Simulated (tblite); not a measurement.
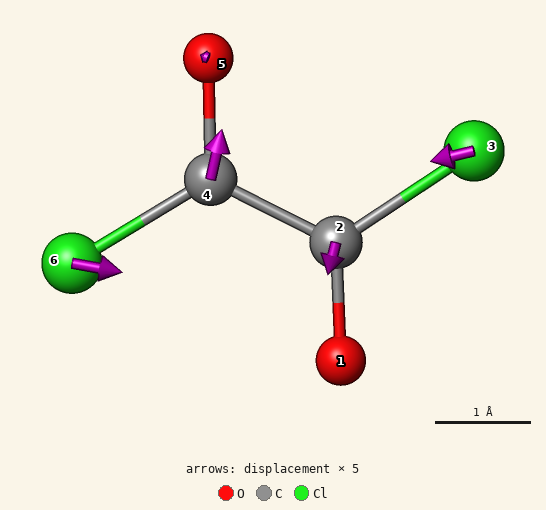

A relaxation of C2O2Cl2. The starting structure is drawn; purple arrows show the displacements, magnified 5 times. The two geometries are superimposed by the best rigid fit.

The picture is a ball-and-stick view, seen face on.

These are results of tblite, GFN2-xTB geometry optimisation, gas phase, not measurements. 

> What happened in the run?

After 17 geometry steps the energy has fallen by 0.683 eV. The atom that moves furthest after the best rigid fit is C4 (0.11 Å). By element the largest moves are C 0.11 Å, Cl 0.11 Å, O 0.02 Å. Near-neighbour distances that change, for instance: C4–O5 1.285 → 1.184 Å, O1–C2 1.252 → 1.184 Å, C2–C4 1.480 → 1.531 Å, C2–Cl3 1.769 → 1.732 Å. Among the angles between lasting bonds that change: C2–C4–Cl6 122.2° → 110.5°, Cl3–C2–C4 119.9° → 110.5°, C2–C4–O5 117.1° → 126.0°. Cost: 0.08 s on 1 thread of Arm Neoverse V1 (shared host).
